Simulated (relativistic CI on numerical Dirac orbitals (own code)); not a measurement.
```
atom Ru  Z=44  charge=6  electrons=38
nucleus A=102  rms_radius_fm=4.4809
hamiltonian dirac-coulomb  breit=on  qed=on  c_scale=1
orbitals kli  potential=per-configuration
slater_scale 0.9
correlation none
mixing on
configurations
  [Kr] 4d2
  [He] 2s2 2p5 3s2 3p6 3d10 4s2 4p6 4d3
end
absorption L2,3 T=300 lorentz=0.96 gauss=0.5
crystal_field D3d 10Dq=50300 Dsigma=510 Dtau=-330
```

Multiplet model: relativistic Dirac–Coulomb–Breit theory, one configuration a step, Slater integrals scaled by 0.9, 300 K, Voigt broadening (Lorentzian 0.96 eV, Gaussian 0.5 eV full widths), computed with a radial Dirac CI code.

The L₂,₃ X-ray absorption spectrum that results:

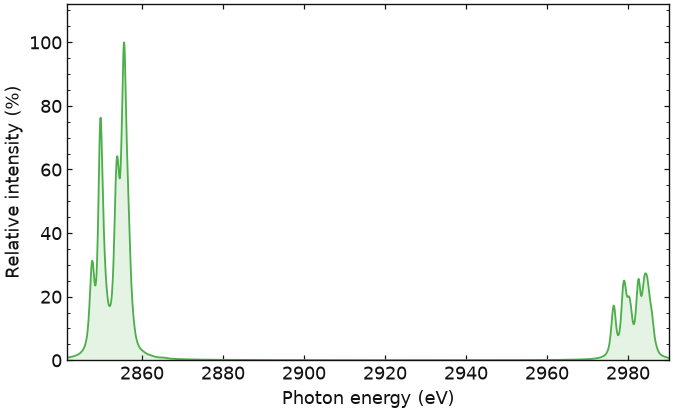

The main maxima lie at 2847.7 eV (31), 2849.8 eV (76), 2853.9 eV (64), 2855.6 eV (100), 2976.5 eV (17), 2979.0 eV (25), 2982.6 eV (26) and 2984.3 eV (27), heights in % of the largest; the centroid is at 2890.0 eV. The lower edge holds 0.71 of the intensity (branching ratio, edges parted at 2921 eV), and the core spin-orbit splitting of the orbitals is 133 eV. The ground state has S = 1.00.

Note: free-ion energies, so absolute edge positions are off by a few eV from solids.
